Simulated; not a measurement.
**GW calculation, with input and output: Al$_{2}$BiSb**

Al$_{2}$BiSb (R3m, 4 atoms in the cell), computed with G0W0 on PBE, plane waves, PAW, no spin polarisation.

The structure was built on a prototype by a generator; it need not be a known phase. The geometry comes from this level: r2SCAN. It belongs to a series of runs on one base structure; here: bands and screening cutoff.

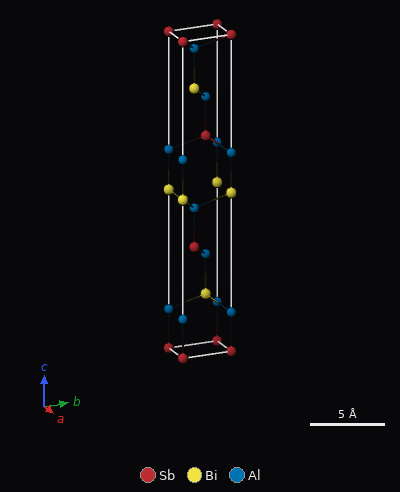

*The structure as given in the input (ball-and-stick view of the cell 3 times as large as that of the calculation, set on its symmetry axes, seen slightly off an axis).*

Near neighbours in the crystal (not all of them lie inside the picture): Sb has 4 Al at 2.68 to 2.70 Å; Bi has 4 Al at 2.73 to 2.75 Å; Al has 1 Bi at 2.75 Å and 3 Sb at 2.70 Å; Al has 3 Bi at 2.73 Å and 1 Sb at 2.68 Å.

**The input**
```yaml
crystal:
  lattice:
    - [2.2170544134, 1.2800169624, 7.234599882]
    - [-2.2170544134, 1.2800169624, 7.234599882]
    - [0.0, -2.5600339247, 7.234599882]
  atoms:
    - { symbol: Sb, position: [-0.0002500415, -0.0002500415, -0.0002500415] }
    - { symbol: Bi, position: [0.5001982748, 0.5001982748, 0.5001982748] }
    - { symbol: Al, position: [0.6268946879, 0.6268946879, 0.6268946879] }
    - { symbol: Al, position: [0.1231570787, 0.1231570787, 0.1231570787] }
kpoints:
  mp_grid: { grid: [4, 4, 4] }
hamiltonian:
  xc: pbe
scf:
  occupations: { method: fixed }
gw:
  n_empty_bands: 200
  ecut_chi: 80
  qp_bands: [v2, c2]
  qp_kpoints: band_edges
  screening: { model: contour_deformation }
```

Machine: 2 threads of Arm Neoverse N1, 54 GiB of memory available, shared host.

Launch command:
```bash
dft run input.yaml --threads 2 --pin off --max-ram 3686MiB --backend cpu --events-out ev --progress --plain --runs-dir out
```

**Output**
```
Engine: dft, aarch64-unknown-linux-gnu
Pseudopotentials: kind: paw
Pseudopotential: Sb, paw, valence charge 15, recommended cutoff 420 eV (normal), Sb.paw
Pseudopotential: Bi, paw, valence charge 15, recommended cutoff 420 eV (normal), Bi.paw
Pseudopotential: Al, paw, valence charge 3, recommended cutoff 420 eV (normal), Al.paw
Functional definition: PBE
  parameter kappa = 0.804
  parameter beta = 0.06672455060314922
  exchange = pbe_x(kappa = kappa, mu = beta*pi^2/3)
  correlation = pbe_c(beta = beta)
Crystal: 4 atoms, lattice volume = 123.185 Å³
Basis set: ecut = 420 eV, 2437 PW (Γ)
Bands: 22, of which v1, the nominal top of the filled ones, is band 18 counted from 1 (17 counted from 0)
Symmetry: 6 space group operations
Space group: R3m (ITA 160), of the structure as read, at distance tolerance 5.0e-5 Å
k-points: 13 of 64 (time reversal used)
Non-local potential: Sb, projectors of the file, l = 0: 2, l = 1: 2, l = 2: 2, l = 3: 2
Non-local potential: Bi, projectors of the file, l = 0: 2, l = 1: 2, l = 2: 2, l = 3: 2
Non-local potential: Al, projectors of the file, l = 0: 2, l = 1: 2, l = 2: 1
PAW form: soft (Blöchl's): semilocal exchange-correlation on the pseudo side does not see the compensation charge
PAW one-centre angular grid: Sb, 590 points (default); XC on 64 Gauss nodes
PAW one-centre angular grid: Bi, 590 points (default); XC on 64 Gauss nodes
PAW one-centre angular grid: Al, 110 points (default); XC on 64 Gauss nodes
Initial density: superposition of atomic densities (neutral atoms: chi_scale 0, normalization atom), corrected by the library's trained network
Initial wavefunctions: pseudopotential atomic-orbital guess
Functional: x = pbe(κ = 0.804, μ = 0.2195149727645171), c = pbe(β = 0.06672455060314922)
SCF iter   1: F=—  HF=-19956.076301 eV  |F-HF|=—  |Δ(HF+E_count)|=         —  Δρ=1.46e-3  dr2=6.90e-3  ethr=1.77e-3  ⟨swp⟩=5.1  Hψ=1216  notcnv=0  defer=25
preconditioner: auto → Resta (q_TF=auto, 2.223 Å⁻¹)  ε∞=4.3  [insulator: Δε(μ)=0.392 eV  Ē_g=7.325 eV  n_scr=28 (ndim 8)  ℏωp=13.4 eV  f_vac=0.017  ε∞_Penn≈4.3]
SCF iter   2: F=—  HF=-19956.074278 eV  |F-HF|=—  |Δ(HF+E_count)|=   2.02e-3  Δρ=8.52e-4  dr2=2.04e-3  ethr=1.92e-5  ⟨swp⟩=2.3  Hψ=641  notcnv=0  defer=26
SCF iter   3: F=—  HF=-19956.074200 eV  |F-HF|=—  |Δ(HF+E_count)|=   7.81e-5  Δρ=3.87e-4  dr2=2.18e-4  ethr=5.67e-6  ⟨swp⟩=2.2  Hψ=547  notcnv=0  defer=26
SCF iter   4: F=—  HF=-19956.074163 eV  |F-HF|=—  |Δ(HF+E_count)|=   3.68e-5  Δρ=1.42e-4  dr2=4.28e-5  ethr=6.05e-7  ⟨swp⟩=2.0  Hψ=494  notcnv=0  defer=25
SCF iter   5: F=—  HF=-19956.074193 eV  |F-HF|=—  |Δ(HF+E_count)|=   2.98e-5  Δρ=4.14e-5  dr2=2.37e-6  ethr=1.19e-7  ⟨swp⟩=2.0  Hψ=520  notcnv=0  defer=13
SCF iter   6: F=—  HF=-19956.074195 eV  |F-HF|=—  |Δ(HF+E_count)|=   2.81e-6  Δρ=9.06e-6  dr2=1.58e-7  ethr=6.59e-9  ⟨swp⟩=2.0  Hψ=520  notcnv=0  defer=15
SCF iter   7: F=-19956.074196 eV  HF=-19956.074196 eV  |F-HF|=2.86e-8  |Δ(HF+E_count)|=   2.68e-7  Δρ=2.78e-6  dr2=1.58e-8  ethr=2.78e-10  ⟨swp⟩=6.4  Hψ=1142  notcnv=0
SCF 1 converged in 7 iterations: F = -19956.074196 eV  dr2 = 1.58e-8
  greatest PAW one-centre occupation: 0.995 electrons in one spin orbital (limit 2), on the Sb atom at site 0 (counted from 0), in its partial waves of l = 2
NSCF: frozen V_eff on 13 k-points
G₀W₀ screening: q 1/13
G₀W₀ screening: q 2/13 (q-point 5)
G₀W₀ screening: q 3/13 (q-point 2)
G₀W₀ screening: q 4/13
G₀W₀ screening: q 5/13 (q-point 6)
G₀W₀ screening: q 6/13 (q-point 9)
G₀W₀ screening: q 7/13 (q-point 10)
G₀W₀ screening: q 8/13 (q-point 11)
G₀W₀ screening: q 9/13 (q-point 12)
G₀W₀ screening: q 10/13 (q-point 3)
G₀W₀ screening: q 11/13 (q-point 7)
G₀W₀ screening: q 12/13 (q-point 8)
G₀W₀ screening: q 13/13
G₀W₀ self-energy: k 1/7
G₀W₀ self-energy: k 2/7
G₀W₀ self-energy: k 3/7
G₀W₀ self-energy: k 4/7
G₀W₀ self-energy: k 5/7
G₀W₀ self-energy: k 6/7
G₀W₀ self-energy: k 7/7
NSCF: frozen V_eff on 1 k-points
NSCF: frozen V_eff on 1 k-points
NSCF: frozen V_eff on 1 k-points
SCF converged after 7 iterations
Free energy (F): -19956.074196 eV
Harris-Foulkes:  -19956.074196 eV  (|F-HF|=2.86e-8)
Internal energy: -19956.074196 eV  (E = F + TS)
E sigma→0 (E₀):  -19956.074196 eV
Fermi energy:    6.343456 eV
--- Per-component energies (eV) ---
  E_band       = -350.570650
  E_kinetic    = 554.938062
  E_local      = -3801.181814  (includes V_loc(G=0)·N_el)
  E_nonlocal   = 942.605672
  E_hartree    = 1520.357603
  E_xc         = -366.370263
  E_vxc        = -295.076929  (∫ρ·V_xc dr)
  E_paw        = -16176.384832  (= ΣΔE_a)
  E_vpaw       = -792.572464  (= ΣTr[D̂ρ^β])
  E_aug_tail   = -0.000447  (compensation charges beyond the density's cutoff)
  E_ewald      = -2630.038177
  E_smearing   = -0.000000  (= −TS)
  E_closure    = -0.000000  (closes the sum)
  Σ components = -19956.074196   (vs F -19956.074196, Δ=0.00e0)
--- Band table (eV; the first three rows and the last of 13) ---
  k-point 0: bands = ["-22.0883", "-22.0802", "-22.0802", "-22.0659", "-22.0659", "-15.7485", "-15.7342", "-15.7342", "-15.7006", "-15.7006", "-5.1081", "-3.5274", "0.8928", "5.2805", "5.2805", "6.2683", "6.3435", "6.3435", "6.7403", "7.2067", "9.2292", "9.2292"]
  k-point 1: bands = ["-22.0874", "-22.0805", "-22.0792", "-22.0662", "-22.0652", "-15.7453", "-15.7354", "-15.7305", "-15.7019", "-15.6974", "-4.7161", "-3.2300", "1.1240", "3.1176", "3.3510", "4.7750", "5.3205", "5.4256", "8.1840", "8.5038", "9.1387", "10.6331"]
  k-point 2: bands = ["-22.0867", "-22.0807", "-22.0783", "-22.0665", "-22.0644", "-15.7445", "-15.7346", "-15.7278", "-15.7029", "-15.6931", "-4.1705", "-2.9153", "1.0804", "1.3068", "3.5483", "3.6890", "4.4233", "4.8179", "7.9188", "8.2121", "10.2628", "10.3953"]
  k-point 12: bands = ["-22.0884", "-22.0802", "-22.0802", "-22.0659", "-22.0659", "-15.7485", "-15.7342", "-15.7342", "-15.7006", "-15.7006", "-4.9456", "-3.8925", "2.6008", "3.0111", "5.4686", "5.4686", "5.9812", "5.9812", "7.5071", "7.5789", "9.7760", "9.7760"]
--- G₀W₀: contour deformation, 7 samples at zero and on the imaginary axis and 1 off it, 64 q-points, 200 empty bands' worth ---
  eigenvalues of the whole cell's RPA ε∞ on this k-mesh (on a slab, of 1 + 4πα/V) = 62.9051, 110.4431, 110.4431; static W/v taken at q = 0 is 0.008563
  bands read: the sum over 218 bands ends inside a degenerate multiplet in 1 slot, whose members it reads at an even weight; the widest, k=12: bands 218 to 219 (counted from 1) at 1/2 each
  gw.qp_kpoints: band_edges: 7 of 13 stored k-points solved, in 1 pass; an edge of the gap read off the rows below is read off those points alone
    valence top: of the k-points left out ik 10 came nearest to being solved in a further pass, in band 18 (counted from 1, as in the quasiparticle table): it holds the edge there only if its correction is more favourable than any solved in that band by at least 0.593 eV; those differ by 0.061 eV
    conduction bottom: of the k-points left out ik 9 came nearest to being solved in a further pass, in band 19 (counted from 1, as in the quasiparticle table): it holds the edge there only if its correction is more favourable than any solved in that band by at least 0.601 eV; those differ by 0.277 eV
    ik  band        ε_KS         Σx   Σc(E_QP)       V_xc       Z   E_QP_lin       E_QP  E_QP is
     0    17      6.3435   -14.5623     1.0655   -13.1660  0.7485     6.0057     6.0126  root
     0    18      6.3435   -14.5623     1.0655   -13.1660  0.7485     6.0057     6.0126  root
     0    19      6.7403   -10.2403    -3.2107   -13.7220  0.7546     7.0150     7.0112  root
     0    20      7.2067    -8.0843    -3.6475   -11.8990  0.7493     7.3752     7.3739  root
     3    17      5.7322   -14.0237     0.9753   -12.7174  0.7443     5.3942     5.4011  root
     3    18      5.7753   -14.2771     1.1926   -12.7293  0.7420     5.4111     5.4201  root
     3    19      7.5483    -8.2765    -3.4412   -11.8598  0.7507     7.6911     7.6903  root
     3    20      8.0477    -6.1595    -3.7371    -9.8991  0.7487     8.0502     8.0502  root
     6    17      5.3685   -14.0626     1.1555   -12.5537  0.7397     5.0063     5.0151  root
     6    18      5.3921   -14.3027     1.3660   -12.5608  0.7369     5.0047     5.0162  root
     6    19      7.0975    -7.8615    -3.2938   -11.2379  0.7544     7.1804     7.1801  root
     6    20      7.4262    -5.6146    -3.6073    -9.1642  0.7558     7.3687     7.3686  root
     7    17      6.1751   -14.4327     1.1126   -12.9830  0.7460     5.8306     5.8380  root
     7    18      6.1751   -14.4327     1.1126   -12.9830  0.7460     5.8306     5.8380  root
     7    19      7.2470    -7.9972    -3.5505   -11.6831  0.7493     7.3832     7.3824  root
     7    20      7.7113    -9.1331    -3.5580   -12.8981  0.7453     7.9204     7.9183  root
     8    17      4.9061   -13.7792     1.3596   -12.0393  0.7318     4.5133     4.5258  root
     8    18      5.3933   -14.1882     1.3741   -12.4385  0.7359     5.0061     5.0177  root
     8    19      7.8827    -6.2546    -3.6132    -9.8669  0.7493     7.8818     7.8818  root
     8    20      8.5410    -6.8506    -3.9217   -10.8642  0.7407     8.6332     8.6329  root
    11    17      4.5491   -13.9270     1.5729   -11.9592  0.7252     4.1384     4.1542  root
    11    18      4.7119   -13.8244     1.4604   -11.9723  0.7300     4.3048     4.3202  root
    11    19      7.9541    -6.4561    -3.5352    -9.9856  0.7527     7.9484     7.9484  root
    11    20      8.1792    -6.2218    -3.6416    -9.8464  0.7520     8.1622     8.1622  root
    12    17      5.9812   -14.3535     1.1987   -12.8083  0.7431     5.6263     5.6346  root
    12    18      5.9812   -14.3535     1.1987   -12.8083  0.7431     5.6263     5.6346  root
    12    19      7.5071    -7.9461    -3.7174   -11.8333  0.7457     7.6783     7.6769  root
    12    20      7.5789    -8.1409    -3.5987   -11.8898  0.7480     7.7302     7.7291  root
```

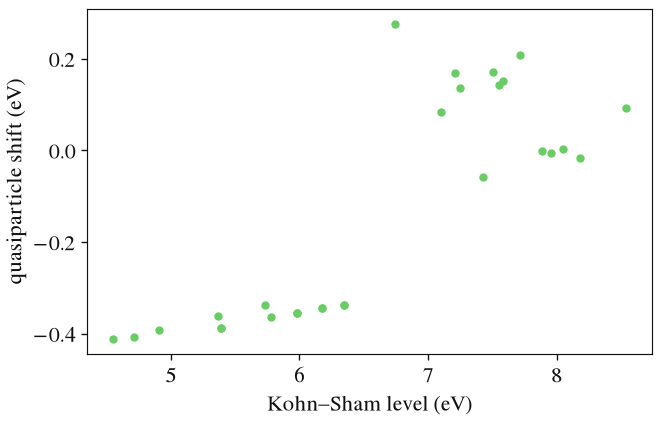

*Quasiparticle corrections (linearised) against the Kohn–Sham levels, for the bands and k-points computed.*

On this mesh the gap goes from 0.40 to 1.00 eV.

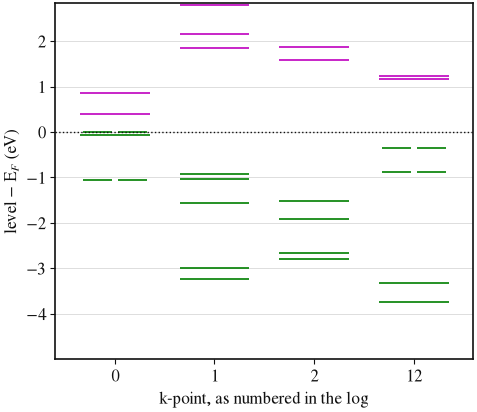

*Kohn–Sham levels near the Fermi level (dotted) at the few k-points that the log prints; levels within 0.02 eV of each other stand side by side.*

Among these points the highest filled and lowest empty levels are 0.40 eV apart, which is the gap on the mesh.

**Summary**

```json
{"quantity": "outcome", "value": "converged"}
{"quantity": "space group (tolerance 0.01 Å)", "value": "R3m (160)"}
{"quantity": "electrons treated", "value": "36"}
{"quantity": "free energy", "value": "−19956.0742 eV"}
{"quantity": "Fermi energy", "value": "6.343 eV"}
{"quantity": "gap on the k-point mesh", "value": "0.40 eV"}
{"quantity": "quasiparticle gap on the mesh", "value": "1.00 eV"}
{"quantity": "wall time", "value": "6.2 min (CPU time 12 min)"}
{"quantity": "peak memory", "value": "0.76 GiB"}
```

**Notes**

The GW levels are not extrapolated in basis or mesh. Spin–orbit coupling is left out, which matters for Bi.
